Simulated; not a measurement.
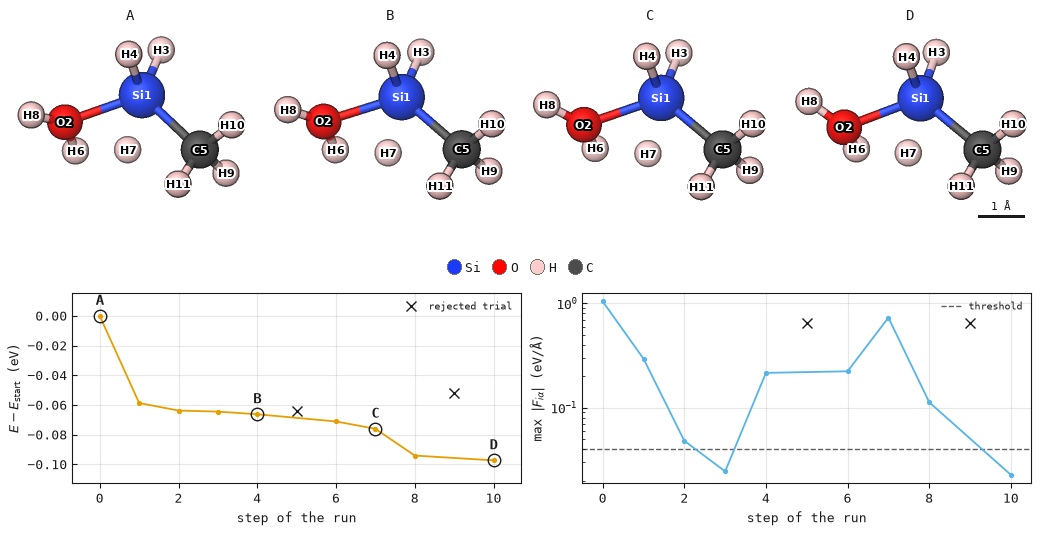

Frames of a constrained relaxation of CH₈OSi, marked on the history of the run. A ball-and-stick model, seen at a tilt.

The reaction that was planned forms Si1–H7, O2–H6 and breaks Si1–O2, H6–H7 (atoms numbered from 1 in input order).

All numbers below come from an electronic-structure code, RKS PBE0-D4/def2-SVP. Set-up: held fixed: the distance between atoms 1 (Si) and 7 (H), the distance between atoms 2 (O) and 6 (H), the distance between atoms 1 (Si) and 2 (O), the distance between atoms 6 (H) and 7 (H), counting from 1; force threshold 0.04 eV/Å; at most 150 steps.

**What happens along the run?**

The atom that moves furthest after the best rigid fit is H8 (0.42 Å). By element the largest moves are H 0.42 Å, O 0.19 Å, Si 0.10 Å, C 0.06 Å. Near-neighbour distances that change, for instance: Si1–H3 1.454 → 1.493 Å, Si1–H4 1.493 → 1.523 Å, Si1–C5 1.892 → 1.873 Å, C5–H10 1.084 → 1.101 Å. Bond angles that change, for instance: H6–O2–H8 139.1° → 126.3°, Si1–O2–H8 130.6° → 122.8°, Si1–O2–H6 90.1° → 84.1°. The energy falls by 0.097 eV in 8 accepted moves (10 points after the start). Largest force component left free by the constraints: 1 eV/Å at the start, 0.023 eV/Å at the end. The line search rejected the trial steps at points 5, 9 of the run, counted from 0. The forces were under the threshold at step 3 (counted from 0), but the run went on from there. Cost: 24 s on 4 threads of Intel Xeon Platinum 8259CL @ 2.50GHz, on a shared host. From step 0 to 4: H8 moves most (0.16 Å), energy −0.066 eV. From step 4 to 7: H8 moves most (0.15 Å), energy −0.010 eV. From step 7 to 10: H8 moves most (0.15 Å), energy −0.021 eV.

| step | E − E(0), eV | largest force component, eV/Å | note |
| --- | --- | --- | --- |
| 0 | 0.0000 | 1.0444 |  |
| 1 | -0.0587 | 0.2945 |  |
| 2 | -0.0637 | 0.0481 |  |
| 3 | -0.0644 | 0.0245 |  |
| 4 | -0.0662 | 0.2156 |  |
| 5 | -0.0638 | 0.6554 | rejected |
| 6 | -0.0711 | 0.2232 |  |
| 7 | -0.0760 | 0.7301 |  |
| 8 | -0.0940 | 0.1127 |  |
| 9 | -0.0522 | 0.6496 | rejected |
| 10 | -0.0973 | 0.0227 |  |
